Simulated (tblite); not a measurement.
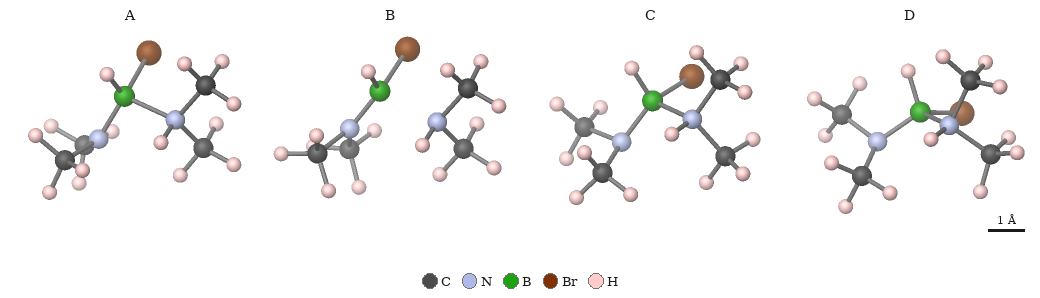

4 geometries from one relaxation of C₄H₁₄BBrN₂, in shuffled order. The picture is a ball-and-stick view, seen at a tilt.

The calculation used GFN2-xTB geometry optimisation, gas phase in tblite 0.8.0. 

Put them in the order of the run, from the start to the converged end.

Answer. D, C, A, B. They are steps 0, 72, 111, 183, at +1.513 eV, +0.266 eV, +0.130 eV relative to the last. An H atom moves most after the best rigid fit: 2.28 Å. Largest moves by element: H 2.28 Å, Br 2.18 Å, C 1.28 Å, B 0.95 Å, N 0.54 Å. Near-neighbour distances that change, for instance: Br–H 2.164 → 2.859 Å, Br–C 2.837 → 3.349 Å, B–C 2.372 → 2.832 Å, B–N 1.504 → 1.948 Å. Bond angles that change, for instance: C–N–B 111.9° → 126.5°, N–B–Br 106.4° → 117.3°, Br–B–H 105.8° → 114.3°. Over 183 geometry steps the energy falls by 1.513 eV. The run took 2.9 s on 1 thread of Arm Neoverse N1, with other jobs on the host.
